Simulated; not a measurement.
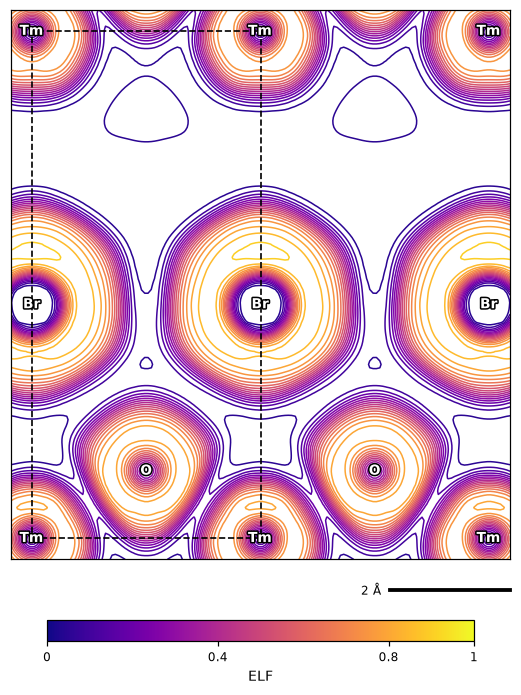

Figure. TmBrO. ELF on the (100) plane of the conventional cell.

Space group P4/nmm; built by placing these elements on a known structure type; the SCF solution may not be the lowest one; no Hubbard U on the f states.

Method: DFT, PAW plane waves, PBE, spin-orbit.

Core electrons are frozen (PAW), and the valence fields are smoothed inside the atomic spheres.

```cif
data_structure
_symmetry_space_group_name_H-M 'P 1'
_symmetry_Int_Tables_number 1
_cell_length_a 3.8050
_cell_length_b 3.8050
_cell_length_c 8.4437
_cell_angle_alpha 90.000
_cell_angle_beta 90.000
_cell_angle_gamma 90.000
_cell_volume 122.25
loop_
_atom_site_label
_atom_site_type_symbol
_atom_site_fract_x
_atom_site_fract_y
_atom_site_fract_z
_atom_site_occupancy
Tm1 Tm 0.00000 0.50000 0.36724 1
Tm2 Tm 0.50000 0.00000 0.63276 1
Br1 Br 0.50000 0.00000 0.17180 1
Br2 Br 0.00000 0.50000 0.82820 1
O1 O 0.00000 0.00000 0.50000 1
O2 O 0.50000 0.50000 0.50000 1
```

Q: What do the fields say about this system?

A: Atoms in the plane: Tm, Br and O.
Tm–O (2.21 Å): the ELF peaks at about 0.85 in the valence shell of O, 0.6 Å from its nucleus, and drops to about 0.15 between the two atoms; no shared electron pair shows on this line.
The features right at Tm lie inside the PAW spheres, where the map follows smoothed inner orbitals and isn't to be read closely.

The run behind this (6 atoms in its input) needed 74 s of wall time on 2 threads (processor not recorded). The program was a development build.
